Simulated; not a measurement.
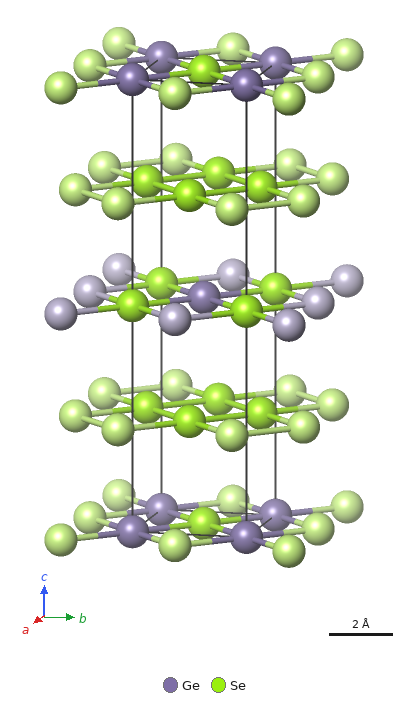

*The structure (ball-and-stick view of the cell 2 times as large as that of the calculation, set on its symmetry axes, seen slightly off an axis; neighbours outside the cell are drawn fainter).*

**GeSe$_{3}$: single-point calculation**

The run: single-point calculation of GeSe$_{3}$ (4 atoms in the cell). Method and program: DFT, PBE, plane waves, PAW, no spin polarisation.

The structure was built on a prototype by a generator; it need not be a known phase.

Input:
```yaml
crystal:
  lattice:
    - [-1.8873592449, 1.8873592449, 7.3935461035]
    - [1.8873592449, -1.8873592449, 7.3935461035]
    - [1.8873592449, 1.8873592449, -7.3935461035]
  atoms:
    - { symbol: Ge, position: [0.0, 0.0, 0.0] }
    - { symbol: Se, position: [0.5, 0.5, 0.0] }
    - { symbol: Se, position: [0.25, 0.75, 0.5] }
    - { symbol: Se, position: [0.75, 0.25, 0.5] }
basis:
  ecutwfc: 420
  xc_grid: 3
kpoints:
  mp_grid: { grid: [18, 18, 18] }
hamiltonian:
  xc: pbe
scf:
  occupations: { method: tetrahedron_uncorrected }
output:
  forces: true
  eigenvalues: true
  stress: true
```

Run on 1 thread of Arm Neoverse V1, 24 GiB of memory available, shared host.

Run as:
```bash
dft run input.yaml --threads 1 --pin off --max-ram 2560MiB --backend cpu --events-out ev --progress --plain --runs-dir out
```

The program's output:
```
basis.fft_grid_basis auto: the FFT boxes are laid along the combinations [[1, 0, 1], [0, 1, 1], [0, 0, 1]] of the cell's own vectors, 3.775, 3.775 and 7.861 Å long. The dense box has 27×27×54 points. Along the cell's own vectors, as sized, it would have 54×54×54, 4.00 times as many. Of the 16 symmetry operations that the crystal satisfies within crystal.symmetry.tolerance (time reversal apart; of a slab, those that keep its plane) the dense box along the cell's own vectors carries 16, and the one as laid loses 12 of those. basis.fft_grid_basis: typed keeps the cell's own vectors: state it where this run's energies or levels are differenced outside the engine with another run's, or held beside a run that keeps those vectors.
Engine: dft, aarch64-unknown-linux-gnu
Pseudopotentials: kind: paw
Pseudopotential: Ge, paw, valence charge 14, recommended cutoff 420 eV (normal), Ge.paw
Pseudopotential: Se, paw, valence charge 16, recommended cutoff 420 eV (normal), Se.paw
Functional definition: PBE
  parameter kappa = 0.804
  parameter beta = 0.06672455060314922
  exchange = pbe_x(kappa = kappa, mu = beta*pi^2/3)
  correlation = pbe_c(beta = beta)
Crystal: 4 atoms, lattice volume = 105.347 Å³
Basis set: ecut = 420 eV, 2045 PW (Γ), FFT grids on a1+a3, a2+a3, a3, exchange–correlation on 81×81×162 points (27 copies of the dense FFT grid, shifted against one another)
Bands: 38, of which v1, the nominal top of the filled ones, is band 31 counted from 1 (30 counted from 0)
Symmetry: 16 space group operations
Space group: I4/mmm (ITA 139), of the structure as read, at distance tolerance 4.7e-5 Å
k-points: 480 of 5832
Non-local potential: Ge, projectors of the file, l = 0: 2, l = 1: 2, l = 2: 3, l = 3: 1
Non-local potential: Se, projectors of the file, l = 0: 2, l = 1: 2, l = 2: 3, l = 3: 1
PAW form: soft (Blöchl's): semilocal exchange-correlation on the pseudo side does not see the compensation charge
PAW one-centre angular grid: Ge, 590 points (default); XC on 64 Gauss nodes
PAW one-centre angular grid: Se, 590 points (default); XC on 64 Gauss nodes
Initial density: superposition of atomic densities (neutral atoms: chi_scale 0, normalization atom), corrected by the library's trained network
Initial wavefunctions: pseudopotential atomic-orbital guess
Functional: x = pbe(κ = 0.804, μ = 0.2195149727645171), c = pbe(β = 0.06672455060314922)
SCF iter   1: F=—  HF=-20701.526647 eV  |F-HF|=—  |Δ(HF+E_count)|=         —  Δρ=4.08e-3  dr2=4.11e-2  ethr=1.77e-3  ⟨swp⟩=6.1  Hψ=68611  notcnv=0
preconditioner: auto → Kerker (q_TF=auto, 2.498 Å⁻¹)  [metal: no gap  n_scr=24 (ndim 8)  ℏωp=17.0 eV  f_vac=0.044]
SCF iter   2: F=—  HF=-20701.520360 eV  |F-HF|=—  |Δ(HF+E_count)|=   6.29e-3  Δρ=1.86e-3  dr2=6.07e-3  ethr=6.63e-5  ⟨swp⟩=2.0  Hψ=24768  notcnv=0  defer=930
SCF iter   3: F=—  HF=-20701.519093 eV  |F-HF|=—  |Δ(HF+E_count)|=   1.27e-3  Δρ=7.66e-4  dr2=1.17e-3  ethr=9.79e-6  ⟨swp⟩=2.1  Hψ=29242  notcnv=0  defer=993
SCF iter   4: F=—  HF=-20701.518934 eV  |F-HF|=—  |Δ(HF+E_count)|=   1.59e-4  Δρ=3.25e-4  dr2=1.36e-4  ethr=1.88e-6  ⟨swp⟩=2.4  Hψ=24590  notcnv=0  defer=993
SCF iter   5: F=—  HF=-20701.518966 eV  |F-HF|=—  |Δ(HF+E_count)|=   3.19e-5  Δρ=1.15e-4  dr2=2.69e-5  ethr=2.19e-7  ⟨swp⟩=2.2  Hψ=27396  notcnv=0  defer=993
SCF iter   6: F=—  HF=-20701.518972 eV  |F-HF|=—  |Δ(HF+E_count)|=   5.54e-6  Δρ=5.62e-5  dr2=6.33e-6  ethr=4.34e-8  ⟨swp⟩=2.0  Hψ=29457  notcnv=0  defer=993
SCF iter   7: F=—  HF=-20701.518975 eV  |F-HF|=—  |Δ(HF+E_count)|=   3.17e-6  Δρ=2.05e-5  dr2=6.78e-7  ethr=1.02e-8  ⟨swp⟩=2.2  Hψ=29883  notcnv=0  defer=993
SCF iter   8: F=—  HF=-20701.518976 eV  |F-HF|=—  |Δ(HF+E_count)|=   5.94e-7  Δρ=9.53e-6  dr2=1.57e-7  ethr=1.09e-9  ⟨swp⟩=2.3  Hψ=27596  notcnv=0  defer=993
SCF iter   9: F=-20701.518976 eV  HF=-20701.518976 eV  |F-HF|=1.29e-9  |Δ(HF+E_count)|=   7.45e-8  Δρ=2.85e-6  dr2=1.38e-8  ethr=1.61e-10  ⟨swp⟩=6.0  Hψ=75214  notcnv=0
SCF 1 converged in 9 iterations: F = -20701.518976 eV  dr2 = 1.38e-8
  greatest PAW one-centre occupation: 1.000 electrons in one spin orbital (limit 2), on the Se atom at site 3 (counted from 0), in its partial waves of l = 2
SCF converged after 9 iterations
Free energy (F): -20701.518976 eV
Harris-Foulkes:  -20701.518976 eV  (|F-HF|=1.29e-9)
Internal energy: -20701.518976 eV  (E = F + TS)
E sigma→0 (E₀):  -20701.518976 eV
Fermi energy:    7.149731 eV
--- Per-component energies (eV) ---
  E_band       = -1377.066253
  E_kinetic    = 459.688273
  E_local      = -10126.115632  (includes V_loc(G=0)·N_el)
  E_nonlocal   = -1370.250289
  E_hartree    = 4832.443190
  E_xc         = -385.350971
  E_vxc        = -355.046705  (∫ρ·V_xc dr)
  E_paw        = -7750.360660  (= ΣΔE_a)
  E_vpaw       = 349.776969  (= ΣTr[D̂ρ^β])
  E_aug_tail   = -0.001547  (compensation charges beyond the density's cutoff)
  E_ewald      = -6361.571340
  E_smearing   = 0.000000  (= −TS)
  E_closure    = -0.000000  (closes the sum)
  Σ components = -20701.518976   (vs F -20701.518976, Δ=0.00e0)
--- Forces (eV/Å), atoms counted from 1 ---
  atom   1  Ge    -0.00000000    -0.00000000     0.00000000
  atom   2  Se     0.00000000     0.00000000     0.00000000
  atom   3  Se     0.00000000     0.00000000     0.00000000
  atom   4  Se    -0.00000000    -0.00000000    -0.00000000
  max |Σ_I F_I| component: 2.17e-19 eV/Å
--- Stress (GPa, compression-positive) ---
       -0.040620       0.000000      -0.000000
        0.000000      -0.040620       0.000000
       -0.000000       0.000000       0.012348
  P = ⅓ Tr σ = -0.0230 GPa (-0.230 kbar)
--- Band table (eV; the first three rows and the last of 480) ---
  k-point 0: bands = ["-41.1083", "-41.0872", "-41.0615", "-41.0382", "-40.9087", "-40.9087", "-40.8970", "-40.8970", "-40.8616", "-40.8359", "-40.4270", "-40.4242", "-40.3373", "-40.3373", "-40.3116", "-18.0658", "-18.0212", "-18.0212", "-17.9421", "-17.9411", "-8.2452", "-6.7441", "-2.4513", "1.5998", "2.3208", "2.9219", "2.9219", "4.1891", "4.1891", "5.1759", "8.0750", "9.8425", "10.7100", "10.7100", "11.4515", "11.6945", "11.8406", "13.4431"]
  k-point 1: bands = ["-41.1072", "-41.0868", "-41.0618", "-41.0393", "-40.9087", "-40.9083", "-40.8974", "-40.8970", "-40.8612", "-40.8363", "-40.4270", "-40.4242", "-40.3373", "-40.3373", "-40.3115", "-18.0655", "-18.0213", "-18.0213", "-17.9425", "-17.9407", "-8.1905", "-6.6995", "-2.6237", "1.2687", "2.3785", "2.8161", "3.2137", "4.0653", "4.6490", "5.2206", "7.9874", "9.7677", "10.0962", "10.7537", "11.5172", "11.8573", "12.0298", "12.6821"]
  k-point 2: bands = ["-41.1043", "-41.0856", "-41.0629", "-41.0424", "-40.9088", "-40.9072", "-40.8985", "-40.8969", "-40.8600", "-40.8373", "-40.4270", "-40.4241", "-40.3373", "-40.3373", "-40.3115", "-18.0646", "-18.0215", "-18.0214", "-17.9436", "-17.9395", "-8.0276", "-6.5680", "-3.0487", "0.6342", "2.5336", "2.5510", "3.7404", "3.9952", "5.3500", "5.6582", "7.7412", "8.7306", "9.5183", "10.8825", "11.1438", "11.7194", "12.4022", "12.5339"]
  k-point 479: bands = ["-41.1083", "-41.0872", "-41.0615", "-41.0382", "-40.9087", "-40.9087", "-40.8970", "-40.8970", "-40.8616", "-40.8359", "-40.4270", "-40.4242", "-40.3373", "-40.3373", "-40.3116", "-18.0658", "-18.0212", "-18.0212", "-17.9421", "-17.9411", "-8.2320", "-6.7717", "-2.4515", "1.5420", "2.9083", "2.9083", "3.2544", "3.8320", "4.2133", "4.2133", "8.1148", "9.8734", "10.7130", "10.7130", "11.3512", "11.6620", "13.4523", "13.4523"]
```

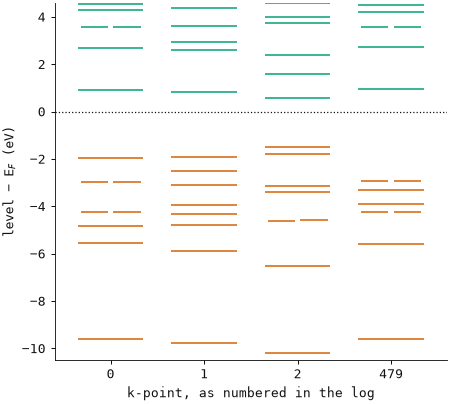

*Kohn–Sham levels near the Fermi level (dotted) at the few k-points that the log prints; levels within 0.02 eV of each other stand side by side.*

The system is metallic on the full mesh.

Key numbers:

- outcome: converged
- space group (tolerance 0.01 Å): I4/mmm (139)
- electrons treated: 62
- free energy: −20701.5190 eV
- Fermi energy: 7.150 eV
- gap on the k-point mesh: none (metallic)
- pressure: −0.02 GPa
- largest force (length of the vector): under 0.001 eV/Å
- wall time: 1.7 min
- peak memory: 1.3 GiB

Settings chosen away from the usual ones: basis.xc_grid set to 3; scf.occupations.width removed; scf.occupations.method set to tetrahedron_uncorrected (from gaussian).
